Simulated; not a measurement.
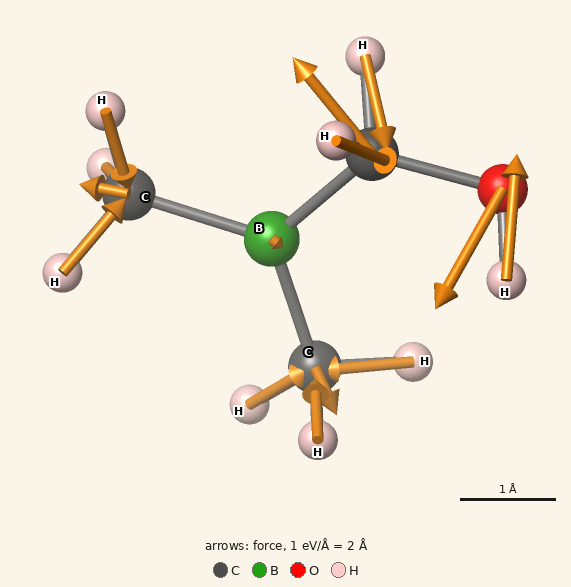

Starting geometry of C₃H₉BO with the computed forces as orange arrows. Style: ball-and-stick. Shown at a tilt.

The start comes from PBE-D4/def2-SVP.

Method: RKS PBE0-D4/def2-TZVP. Set-up: force threshold 0.005 eV/Å; at most 150 steps.

Is this structure relaxed? If not, where do the atoms go?

It isn't relaxed: the largest force vector, on the O atom, is 0.76 eV/Å. The final displacements have little in common with the starting forces (cosine between the two patterns 0.19). Over 17 accepted moves (19 points after the start) the energy falls by 1.36 kcal/mol. Largest force component: 0.65 eV/Å at the start, 0.0018 eV/Å at the end. The line search rejected the trial steps at points 6, 9 of the run, counted from 0. An H atom moves most after the best rigid fit: 0.28 Å. Largest moves by element: H 0.28 Å, O 0.14 Å, C 0.07 Å, B 0.02 Å. Some distances before and after: C–H 1.128 → 1.107 Å, C–H 1.108 → 1.091 Å, H–O 0.974 → 0.959 Å, B–C 1.580 → 1.566 Å. Bond angles that change, for instance: B–C–H 106.7° → 109.5°.

Time and hardware: the PBE0-D4/def2-TZVP relaxation behind this (14 atoms in its input) took 1.7 min (wall time) on 4 threads of Arm Neoverse N1. Launch command: `dft run in.yaml --threads 4 --pin off --events-out ev --progress --plain --max-ram 10444MiB`. The host was shared, and the program was a development build.
